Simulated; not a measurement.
# Li on Y(0001): change of the work function

Aim: the work function of Y(0001) at several coverages of Li (hcp site), and the dipole that each adsorbate carries.

Calculated with an electronic-structure code; plane-wave DFT, PBE-D3(BJ), built-in PAW, in the first sound run; inputs show where later runs differ.

**1. Set-up**

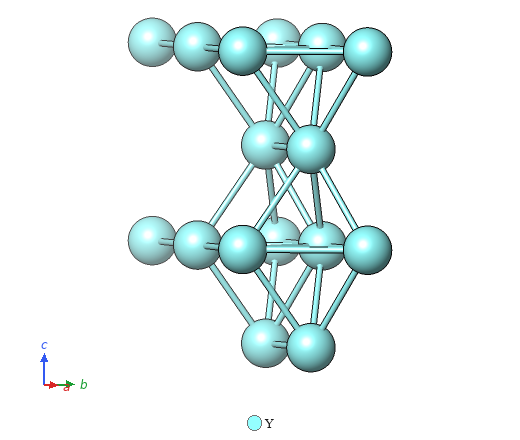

The starting structure, seen from the side, with the c axis up (yttrium light teal). 2×1×1 cells are drawn. Some periodic images of atoms are drawn too.

The cell holds 4 atoms: 4 Y. Its edges and angles: a = 3.650 Å, b = 3.650 Å, c = 26.601 Å, α = 90.0°, β = 90.0°, γ = 60.0°. Vacuum lies along c.

Coordinates:

```xyz
4
Lattice="3.6500 0.0000 0.0000 1.8250 3.1610 0.0000 0.0000 0.0000 26.6012" Properties=species:S:1:pos:R:3
Y     3.6500    2.1073    9.0000
Y     0.0000    0.0000   11.8671
Y     3.6500    2.1073   14.7341
Y     0.0000    0.0000   17.6012
```

**2. The clean slab**

The bare slab comes first, as the zero from which every change is counted. The two lowest layers are held at bulk places and the upper ones relax. The dipole correction removes the false field that a one-sided slab makes across the periodic vacuum, so each face gets a flat vacuum level of its own.

Input file input.yaml:

```yaml
crystal:
  lattice:
    - [3.65, 0.0, 0.0]
    - [1.825, 3.1609927238, 0.0]
    - [0.0, 0.0, 26.601225]
  atoms:
    - { symbol: "Y", position: [0.6666666667, 0.6666666667, 0.3383302837] }
    - { symbol: "Y", position: [0.0, 0.0, 0.4461100946] }
    - { symbol: "Y", position: [0.6666666667, 0.6666666667, 0.5538899054] }
    - { symbol: "Y", position: [0.0, 0.0, 0.6616697163] }
kpoints:
  mp_grid: { grid: [10, 10, 1] }
hamiltonian:
  xc: pbe
  dispersion: d3bj
scf:
  occupations: { method: fermi_dirac, width: 0.1 }
  convergence: { dr2_threshold: 1.0e-08 }
efield:
  axis: 3
  dipole_correction: true
  ramp_position: 0.97
  ramp_width: 0.06
relax:
  f_tol: 0.02
  max_steps: 60
  constraints: [{ sites: [0, 1] }]
output:
  write_potential: true
  write_density: true
  volumetric_format: npy
```

Run with:

```sh
> dft run input.yaml --threads 4 --pin off --max-ram 12288MiB --backend cpu --events-out ev --progress --plain --runs-dir out
```

Numbers of over 12 decimals in the logs are rounded to 6 here.

The log of the run:

```text
Engine: dft, aarch64-unknown-linux-gnu
Pseudopotentials: kind: paw
Pseudopotential: Y, paw, valence charge 11, recommended cutoff 420 eV (normal), Y.paw
Functional definition: PBE
  parameter kappa = 0.804
  parameter beta = 0.066725
  exchange = pbe_x(kappa = kappa, mu = beta*pi^2/3)
  correlation = pbe_c(beta = beta)
Crystal: 4 atoms, lattice volume = 306.915 Å³
Basis set: ecut = 420 eV, 5921 PW (Γ), exchange–correlation on 50×50×360 points (8 copies of the dense FFT grid, shifted against one another)
Bands: 27, of which v1, the nominal top of the filled ones, is band 22 counted from 1 (21 counted from 0)
Symmetry: 6 space group operations
k-points: 14 of 100 (time reversal used)
Non-local potential: Y, projectors of the file, l = 0: 3, l = 1: 2, l = 2: 2, l = 3: 1
PAW form: soft (Blöchl's): semilocal exchange-correlation on the pseudo side does not see the compensation charge
PAW one-centre angular grid: Y, 590 points (default); XC on 64 Gauss nodes
Initial density: superposition of atomic densities (neutral atoms: chi_scale 0, normalization atom), corrected by the library's trained network
Initial wavefunctions: pseudopotential atomic-orbital guess
Functional: x = pbe(κ = 0.804, μ = 0.219515), c = pbe(β = 0.066725)
SCF iter   1: F=—  HF=-15394.401454 eV  |F-HF|=—  |Δ(HF+E_count)|=         —  Δρ=2.98e-3  dr2=7.12e-1  ethr=1.77e-3  p=0.000 e·Å  D=9.23e-15 V/Å  ΔV_dip=-0.00 eV  dr2_dipole=7.75e-7  V_vac-E_F(+/−)=2.98/2.98 eV  ⟨swp⟩=6.6  Hψ=3612  notcnv=0
efield: sawtooth ramp at fractional position 0.9700 (set: `efield.ramp_position`, or a place that a band, a saddle search or an elastic batch's reference lends), width 0.0600; the density the first Hamiltonian is built on has a dipole p = 0.000 e·Å; the dipole correction subtracts the counter field D = 9.23e-15 V/Å, which shifts the + side's vacuum level by -0.00 eV against the − side's; the planar-averaged density in the ramp window peaks in size at 3.3e-5 e/Å³
automatic band count: the SCF goes on with 32 bands, as 27 were too few: the levels above may hold too much charge
preconditioner: auto → LDOS  [metal: Δε(μ)=0.009 eV  Ē_g=2.540 eV  σ=0.100 eV  W_gap=0.02  n_scr=16 (ndim 8)  ℏωp=7.3 eV  f_vac=0.494  D(μ)=10.18/eV (n_scr^D=98)  β→1.0]
SCF iter   2: F=—  HF=-15394.384775 eV  |F-HF|=—  |Δ(HF+E_count)|=   1.67e-2  Δρ=9.48e-4  dr2=5.17e-3  ethr=1.62e-3  p=-0.000 e·Å  D=-6.67e-6 V/Å  ΔV_dip=0.00 eV  dr2_dipole=1.36e-9  V_vac-E_F(+/−)=3.25/3.25 eV  ⟨swp⟩=1.0  Hψ=560  notcnv=0
SCF iter   3: F=—  HF=-15394.385019 eV  |F-HF|=—  |Δ(HF+E_count)|=   2.45e-4  Δρ=5.43e-4  dr2=7.48e-3  ethr=1.18e-5  p=-0.000 e·Å  D=-2.65e-6 V/Å  ΔV_dip=0.00 eV  dr2_dipole=2.03e-7  V_vac-E_F(+/−)=3.30/3.30 eV  ⟨swp⟩=2.0  Hψ=712  notcnv=0
SCF iter   4: F=—  HF=-15394.384701 eV  |F-HF|=—  |Δ(HF+E_count)|=   3.18e-4  Δρ=1.92e-4  dr2=3.24e-4  ethr=1.18e-5  p=-0.000 e·Å  D=-5.50e-6 V/Å  ΔV_dip=0.00 eV  dr2_dipole=4.92e-7  V_vac-E_F(+/−)=3.34/3.34 eV  ⟨swp⟩=2.6  Hψ=662  notcnv=0
SCF iter   5: F=—  HF=-15394.384667 eV  |F-HF|=—  |Δ(HF+E_count)|=   3.38e-5  Δρ=4.24e-5  dr2=2.10e-5  ethr=7.36e-7  p=-0.000 e·Å  D=-1.03e-6 V/Å  ΔV_dip=0.00 eV  dr2_dipole=8.96e-11  V_vac-E_F(+/−)=3.36/3.36 eV  ⟨swp⟩=2.0  Hψ=677  notcnv=0
SCF iter   6: F=—  HF=-15394.384674 eV  |F-HF|=—  |Δ(HF+E_count)|=   7.05e-6  Δρ=2.78e-5  dr2=5.43e-6  ethr=4.78e-8  p=-0.000 e·Å  D=-1.07e-6 V/Å  ΔV_dip=0.00 eV  dr2_dipole=1.88e-9  V_vac-E_F(+/−)=3.37/3.37 eV  ⟨swp⟩=2.0  Hψ=631  notcnv=0
SCF iter   7: F=—  HF=-15394.384728 eV  |F-HF|=—  |Δ(HF+E_count)|=   5.37e-5  Δρ=8.77e-6  dr2=1.42e-6  ethr=1.23e-8  p=-0.000 e·Å  D=-2.82e-7 V/Å  ΔV_dip=0.00 eV  dr2_dipole=1.09e-9  V_vac-E_F(+/−)=3.37/3.37 eV  ⟨swp⟩=2.0  Hψ=626  notcnv=0
SCF iter   8: F=—  HF=-15394.384728 eV  |F-HF|=—  |Δ(HF+E_count)|=   1.54e-7  Δρ=2.86e-6  dr2=5.09e-8  ethr=3.24e-9  p=-0.000 e·Å  D=-2.34e-7 V/Å  ΔV_dip=0.00 eV  dr2_dipole=4.26e-11  V_vac-E_F(+/−)=3.37/3.37 eV  ⟨swp⟩=1.7  Hψ=461  notcnv=0
SCF iter   9: F=-15394.384728 eV  HF=-15394.384728 eV  |F-HF|=2.91e-9  |Δ(HF+E_count)|=   1.01e-8  Δρ=9.02e-7  dr2=8.98e-9  ethr=2.27e-11  p=-0.000 e·Å  D=-1.28e-7 V/Å  ΔV_dip=0.00 eV  dr2_dipole=5.52e-13  V_vac-E_F(+/−)=3.37/3.37 eV  ⟨swp⟩=8.7  Hψ=2663  notcnv=0
SCF 1 converged in 9 iterations: F = -15394.384728 eV  dr2 = 8.98e-9
  greatest PAW one-centre occupation: 0.994 electrons in one spin orbital (limit 2), on the Y atom at site 3 (counted from 0), in its partial waves of l = 0
relax step   1: F+E_penalty+E_count = -15394.38472809 eV  Δ(F+E_penalty+E_count) = +0.000e0 eV  max|allowed force component| = 2.515e-1 eV/Å  Δτ_max = 0.0000 Å  (9 SCF iters, accepted)
Bands: 32, of which v1, the nominal top of the filled ones, is band 22 counted from 1 (21 counted from 0)
Initial density: handed on by an earlier stage of this run
Initial wavefunctions: those handed on with the density
iter 1 solved again at ethr=2.18e-3 eV; its pass at ethr=3.10e-3 eV (dr2=9.61e-1 eV) is discarded
SCF iter   1: F=—  HF=-15394.445230 eV  |F-HF|=—  |Δ(HF+E_count)|=         —  Δρ=4.27e-3  dr2=9.74e-1  ethr=2.18e-3  p=-0.000 e·Å  D=-1.22e-7 V/Å  ΔV_dip=0.00 eV  dr2_dipole=2.05e-3  V_vac-E_F(+/−)=3.41/3.41 eV  ⟨swp⟩=1.0  Hψ=1686  notcnv=0
efield: sawtooth ramp at fractional position 0.9700 (set: `efield.ramp_position`, or a place that a band, a saddle search or an elastic batch's reference lends), width 0.0600; the density the first Hamiltonian is built on has a dipole p = -0.000 e·Å; the dipole correction subtracts the counter field D = -1.22e-7 V/Å, which shifts the + side's vacuum level by +0.00 eV against the − side's; the planar-averaged density in the ramp window peaks in size at 6.9e-7 e/Å³
preconditioner: auto → LDOS  [metal: Δε(μ)=0.027 eV  Ē_g=2.608 eV  σ=0.100 eV  W_gap=0.07  n_scr=16 (ndim 8)  ℏωp=7.3 eV  f_vac=0.502  D(μ)=8.30/eV (n_scr^D=72)  β→1.0]
SCF iter   2: F=—  HF=-15394.406062 eV  |F-HF|=—  |Δ(HF+E_count)|=   3.92e-2  Δρ=1.70e-3  dr2=5.97e-2  ethr=2.18e-3  p=0.009 e·Å  D=5.53e-3 V/Å  ΔV_dip=-0.15 eV  dr2_dipole=1.80e-2  V_vac-E_F(+/−)=3.22/3.37 eV  ⟨swp⟩=1.9  Hψ=467  notcnv=0
SCF iter   3: F=—  HF=-15394.403070 eV  |F-HF|=—  |Δ(HF+E_count)|=   2.99e-3  Δρ=6.76e-4  dr2=1.06e-2  ethr=1.36e-4  p=0.004 e·Å  D=2.33e-3 V/Å  ΔV_dip=-0.06 eV  dr2_dipole=4.41e-5  V_vac-E_F(+/−)=3.31/3.37 eV  ⟨swp⟩=2.3  Hψ=694  notcnv=0
SCF iter   4: F=—  HF=-15394.402702 eV  |F-HF|=—  |Δ(HF+E_count)|=   3.68e-4  Δρ=2.63e-4  dr2=9.25e-4  ethr=2.40e-5  p=0.003 e·Å  D=1.88e-3 V/Å  ΔV_dip=-0.05 eV  dr2_dipole=1.13e-4  V_vac-E_F(+/−)=3.32/3.37 eV  ⟨swp⟩=1.3  Hψ=477  notcnv=0
SCF iter   5: F=—  HF=-15394.402666 eV  |F-HF|=—  |Δ(HF+E_count)|=   3.53e-5  Δρ=6.83e-5  dr2=3.97e-5  ethr=2.10e-6  p=0.002 e·Å  D=1.35e-3 V/Å  ΔV_dip=-0.04 eV  dr2_dipole=1.67e-6  V_vac-E_F(+/−)=3.33/3.37 eV  ⟨swp⟩=1.9  Hψ=565  notcnv=0
SCF iter   6: F=—  HF=-15394.402669 eV  |F-HF|=—  |Δ(HF+E_count)|=   2.97e-6  Δρ=2.62e-5  dr2=8.65e-6  ethr=9.03e-8  p=0.001 e·Å  D=8.41e-4 V/Å  ΔV_dip=-0.02 eV  dr2_dipole=1.19e-6  V_vac-E_F(+/−)=3.35/3.37 eV  ⟨swp⟩=2.4  Hψ=627  notcnv=0
SCF iter   7: F=—  HF=-15394.402724 eV  |F-HF|=—  |Δ(HF+E_count)|=   5.50e-5  Δρ=1.20e-5  dr2=2.40e-6  ethr=1.96e-8  p=0.001 e·Å  D=6.49e-4 V/Å  ΔV_dip=-0.02 eV  dr2_dipole=5.05e-7  V_vac-E_F(+/−)=3.35/3.37 eV  ⟨swp⟩=2.1  Hψ=602  notcnv=0
SCF iter   8: F=—  HF=-15394.402724 eV  |F-HF|=—  |Δ(HF+E_count)|=   3.81e-8  Δρ=3.66e-6  dr2=2.82e-7  ethr=5.45e-9  p=0.001 e·Å  D=5.85e-4 V/Å  ΔV_dip=-0.02 eV  dr2_dipole=4.00e-8  V_vac-E_F(+/−)=3.36/3.37 eV  ⟨swp⟩=2.3  Hψ=657  notcnv=0
SCF iter   9: F=-15394.402724 eV  HF=-15394.402724 eV  |F-HF|=3.54e-9  |Δ(HF+E_count)|=   5.18e-8  Δρ=1.10e-6  dr2=9.15e-9  ethr=2.27e-11  p=0.001 e·Å  D=5.63e-4 V/Å  ΔV_dip=-0.01 eV  dr2_dipole=1.68e-9  V_vac-E_F(+/−)=3.36/3.37 eV  ⟨swp⟩=8.0  Hψ=2820  notcnv=0
SCF 2 converged in 9 iterations: F = -15394.402724 eV  dr2 = 9.15e-9
relax step   2: F+E_penalty+E_count = -15394.40272435 eV  Δ(F+E_penalty+E_count) = -1.800e-2 eV  max|allowed force component| = 9.883e-3 eV/Å  Δτ_max = 0.1695 Å  (9 SCF iters, accepted)
NSCF: frozen V_eff on 14 k-points
the band table was solved once a step of the walk had ended and its energy, with any forces and stress, was formed, with the checks that follow a solve (2151 applications of the Hamiltonian). They found nothing against the state; the energy, forces and stress were not computed again (output.eigenvalues in the input reference)
WARN: The output density's exchange-correlation potential varies sharply where the density is thin. Do not read a vacuum level from v_tot or v_xc, or from such a field of the output density. On a cell that repeats whose density bears no net charge and no dipole along the vacuum's axis use v_es (v_loc + v_h of the components); under efield.dipole_correction with no amplitude use v_es + v_field, which holds any externa [...]
SCF converged after 9 iterations
Free energy (F): -15394.402724 eV
Harris-Foulkes:  -15394.402724 eV  (|F-HF|=3.54e-9)
Internal energy: -15394.102846 eV  (E = F + TS)
E sigma→0 (E₀):  -15394.252785 eV
Entropy (-TS):   -0.299878 eV (-74.970 meV/atom)
Fermi energy:    2.211225 eV
Dipole field:    D = 0.000518 V/Å  (p = 0.000879 e·Å, saw-weighted, corrected)
Work function:   Φ+ = 3.3570 eV   Φ− = 3.3708 eV
Levels:          The Fermi level and band energies are counted from a zero that moves with the ramp; work functions are not
--- Per-component energies (eV) ---
  E_band       = -805.684425
  E_kinetic    = 1215.832638
  E_local      = -25567.101699  (includes V_loc(G=0)·N_el)
  E_nonlocal   = 200.931647
  E_hartree    = 12174.567848
  E_xc         = -689.666354
  E_vxc        = -791.349368  (∫ρ·V_xc dr)
  E_paw        = -11301.452854  (= ΣΔE_a)
  E_vpaw       = -213.135963  (= ΣTr[D̂ρ^β])
  E_aug_tail   = 0.000013  (compensation charges beyond the density's cutoff)
  E_efield     = 0.000000  (sawtooth field / dipole correction)
  E_vefield    = 0.001188  (∫n·V_field dr)
  E_ewald      = 8573.816760
  E_disp       = -1.030844  (pairwise vdW)
  E_smearing   = -0.299878  (= −TS)
  E_closure    = 0.000000  (closes the sum)
  Σ components = -15394.402724   (vs F -15394.402724, Δ=0.00e0)
--- Forces (eV/Å), atoms counted from 1 ---
  atom   1  Y      0.00000000     0.00000000     0.24491148
  atom   2  Y      0.00000000    -0.00000000    -0.25148223
  atom   3  Y     -0.00000000     0.00000000    -0.00329788
  atom   4  Y      0.00000000    -0.00000000     0.00988309
  max |Σ_I F_I| component: 1.45e-5 eV/Å
--- Band table (eV; the first three rows and the last of 14) ---
  k-point 0: bands = [... 18 lower, -0.6406, 0.1682, 2.3695, 2.4062, 3.0615, 3.4248, 3.7248, 3.7248, ... 6 higher]
  k-point 1: bands = [... 18 lower, -0.4461, 0.3637, 2.3618, 2.4383, 2.8613, 3.3110, 3.4923, 3.5115, ... 6 higher]
  k-point 2: bands = [... 18 lower, 0.0678, 0.8621, 2.2232, 2.4000, 2.4597, 2.9031, 2.9787, 3.3111, ... 6 higher]
  k-point 13: bands = [... 18 lower, 1.5214, 1.7789, 1.8329, 2.0536, 2.2461, 2.5300, 2.6325, 2.7889, ... 6 higher]
--- Relaxed structure (2 steps of the walk, 2 accepted, 0 SCFs on fresh bases) ---
  F+E_penalty+E_count = -15394.40272435 eV   max|allowed force component| = 9.883e-3 eV/Å
  atoms:
    - { symbol: Y, position: [0.666667, 0.666667, 0.3383302837] }
    - { symbol: Y, position: [0.0, 0.0, 0.4461100946] }
    - { symbol: Y, position: [0.666667, 0.666667, 0.552433] }
    - { symbol: Y, position: [0, 0, 0.655297] }
```

Elapsed: 6 s, on 4 threads of Arm Neoverse V2, shared host; peak memory 0.6 GiB.

The steps of the relaxation:

```tsv
step	energy less that of the first step (eV)	largest force component (eV/Å)
1	0.0000	0.2515
2	-0.0180	0.0099
```

The run keeps the 6 symmetry operations that it works with, so distortions that break them were not tested.

The atoms that moved most (Å):

```tsv
atom	dx	dy	dz	length
Y4	0.000	0.000	-0.170	0.170
Y3	0.000	0.000	-0.039	0.039
```

Final coordinates:

```
Y
1.0
     3.65000    0.00000    0.00000
     1.82500    3.16099    0.00000
     0.00000    0.00000   26.60122
Y
4
Direct
  0.66667 0.66667 0.33833
  0.00000 0.00000 0.44611
  0.66667 0.66667 0.55243
  0.00000 0.00000 0.65530
```

This step gave:

```yaml
energy_at_zero_smearing: -15394.2528 eV
work_function_upper_face: 3.357 eV
dipole_along_the_normal: 8.79e-4 e·Å
```

Running mean over 2.867 Å of the planar mean; the ramp of the sawtooth is left out. The electron's electrostatic potential energy less the Fermi level by z:

```tsv
z (Å)	electron's electrostatic potential energy less the Fermi level (eV)
4	3.36
6	3.02
8	-4.09
10	-5.58
12	-5.50
14	-5.57
16	-6.13
18	-5.41
20	2.58
22	3.34
```

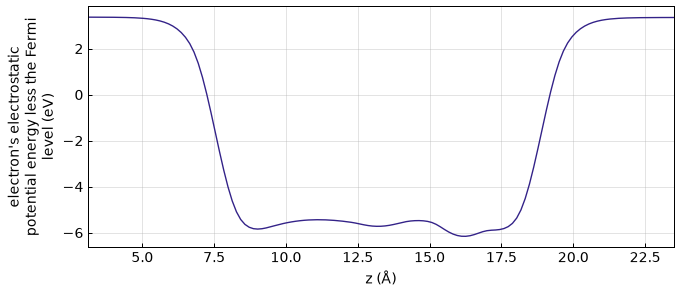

Electron's electrostatic potential energy less the Fermi level, plotted against z.

The relaxation took 2 steps and lowered the energy by 0.018 eV; the largest force on the free atoms ends at 0.0099 eV/Å.

The work function of the upper face is 3.36 eV.

(Part 1 of 5 ends here.)

[Logs are printed without paths, hosts, clocks, repeated set-up lines and the standing remarks that a program may print on its own settings, such as how far it seeks lower states.]

[Hosts, paths, dates, database ids (printed as entryN), source tags and the programs' standing remarks are cut or masked in the printed files.]

[Maps of the electrostatic potential energy from the program leave out the sawtooth potential of an applied field or a dipole correction, so their vacuum need not be flat; planar profiles and work functions include it.]
